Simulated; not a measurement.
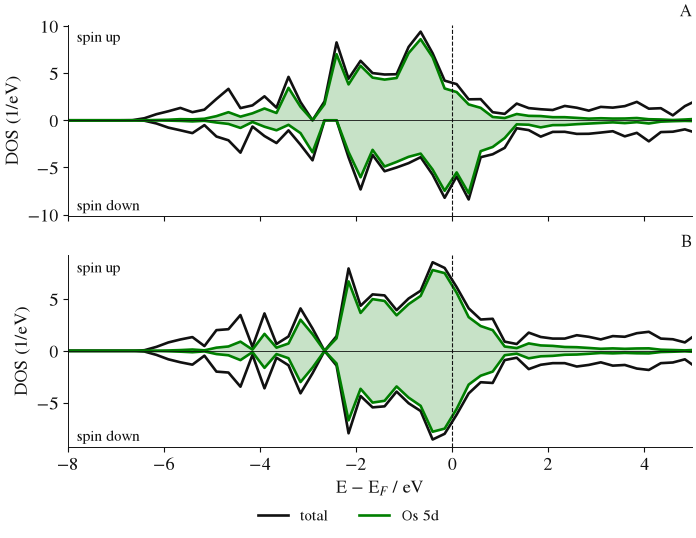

Spin-resolved densities of states of NaHOs, space group I4/m (No. 87), 12 atoms in the cell, a structure borrowed from another compound, in two magnetic states on the same cell (spin down negative; each from its own Fermi level; a run without spin polarisation is drawn as two equal halves). DFT with PBE, PAW plane waves, spin-polarised, 5×3×3 k mesh, Fermi-Dirac smearing of 0.1 eV.

**Which panel is which state: non-magnetic and ferromagnetic?**

A is ferromagnetic (net moment 4.2 μB, local moments 4.4 μB in all, metal); B is non-magnetic (metal). Unequal spin channels mark a net moment; equal ones mean that moments cancel or are absent.

**Which of these states is lowest in energy?**

The two lowest lie within 7 meV an atom, the ferromagnetic one lower, which is too close to call at this level.

The structure was built from a prototype or by substitution, so it need not be a known phase. The atoms aren't at rest in this cell (largest force 6.6 eV/Å), so the relaxed material can differ. Spin-orbit coupling is left out, which matters for Os.

Run times: of two timed runs behind this (inputs of 12 atoms), the shorter took 83 s of wall time and the longer 1.9 min, on 2 threads (processor not recorded). The program was a development build.
